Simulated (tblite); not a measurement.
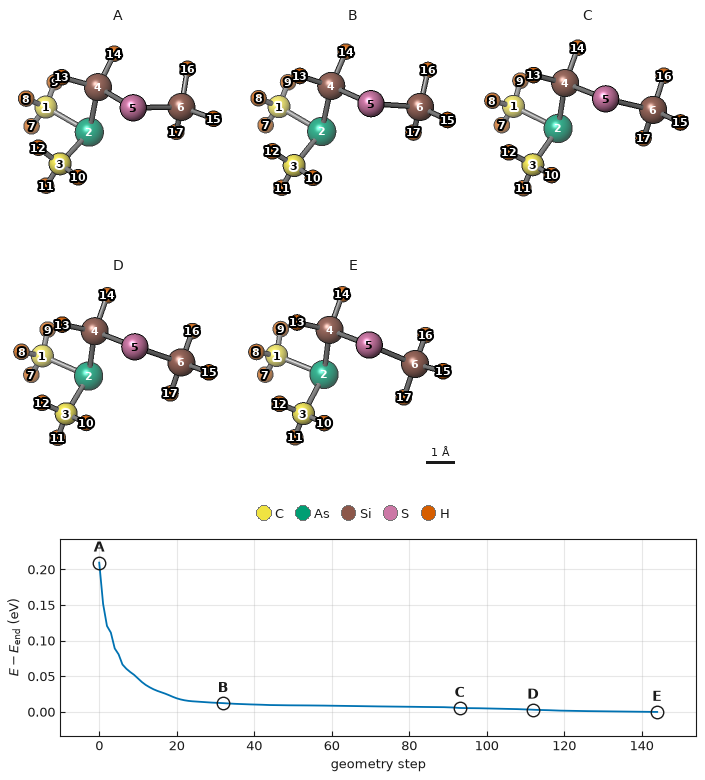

Frames of a relaxation of C$_{2}$H$_{11}$AsSSi$_{2}$, marked on the history of the run. Style: ball-and-stick. Shown at a tilt.

All numbers below come from GFN2-xTB geometry optimisation, gas phase in tblite 0.8.0. 

> Describe the path.

After 144 geometry steps the energy has fallen by 0.210 eV. H17 moves most after the best rigid fit: 0.77 Å. Largest moves by element: H 0.77 Å, S 0.47 Å, C 0.32 Å, Si 0.29 Å, As 0.28 Å. Near-neighbour distances that change, for instance: C1–H7 1.119 → 1.090 Å, C1–H8 1.111 → 1.089 Å, Si4–H13 1.488 → 1.466 Å, Si6–H16 1.481 → 1.460 Å. Bond angles that change, for instance: Si4–S5–Si6 92.8° → 102.7°, As2–Si4–H13 109.5° → 117.6°, S5–Si4–H13 108.2° → 100.3°. Among other motions, groups turn about Si4–S5 by about 25°. The run took 5.6 s on 1 thread of Intel(R) Xeon(R) Processor @ 2.50GHz, on a shared host. From step 0 to 32: H13 moves most (0.27 Å), energy −0.197 eV. From step 32 to 93: H17 moves most (0.30 Å), energy −0.007 eV. From step 93 to 112: H17 moves most (0.27 Å), energy −0.003 eV. From step 112 to 144: H17 moves most (0.22 Å), energy −0.003 eV.
